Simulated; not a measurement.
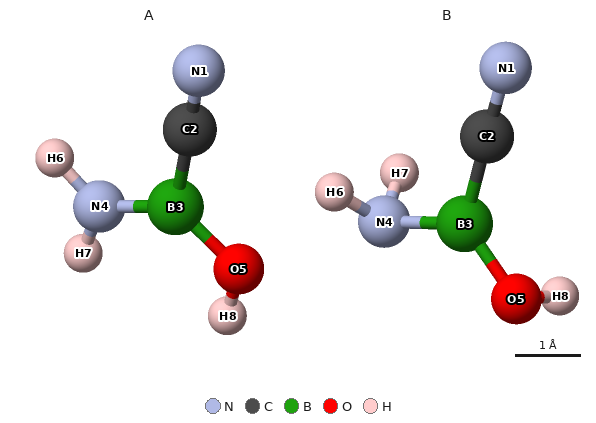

Two geometries of CH3BN2O, drawn at one scale. One is the start of a relaxation, the other its converged end. Style: ball-and-stick. Shown at a tilt.

Theory: RKS PBE/def2-SVP. (no spin polarisation; force threshold 0.015 eV/Å; at most 40 steps)

**Which of the two is the end point?**

Structure A is the relaxed one. The run was meant to prepare an end point of a later path (inversion) calculation, from a guessed geometry; whether the relaxed structure still is that end point isn't judged here. Over 13 accepted moves (14 points after the start) the energy falls by 42.3 kcal/mol. The largest force component goes from 3.2 to 0.0012 eV/Å. The line search rejected the trial step at point 9 of the run, counted from 0. The largest move after the best rigid fit is that of H7, 1.28 Å. By element the largest moves are H 1.28 Å, O 0.63 Å, N 0.46 Å, B 0.30 Å, C 0.28 Å. Among the contacts that change: B3–N4 1.558 → 1.412 Å, N4–H6 1.091 → 1.019 Å, B3–O5 1.431 → 1.371 Å, N1–C2 1.224 → 1.173 Å. Bond angles that change, for instance: B3–N4–H7 103.7° → 124.5°, B3–N4–H6 103.1° → 121.9°, B3–O5–H8 103.0° → 113.6°. Among other motions, groups turn about B3–O5 by about 90°. Cost: 27 s on 1 thread of Intel(R) Xeon(R) Platinum 8488C (Sapphire Rapids) (shared host), peak memory 0.17 GiB.
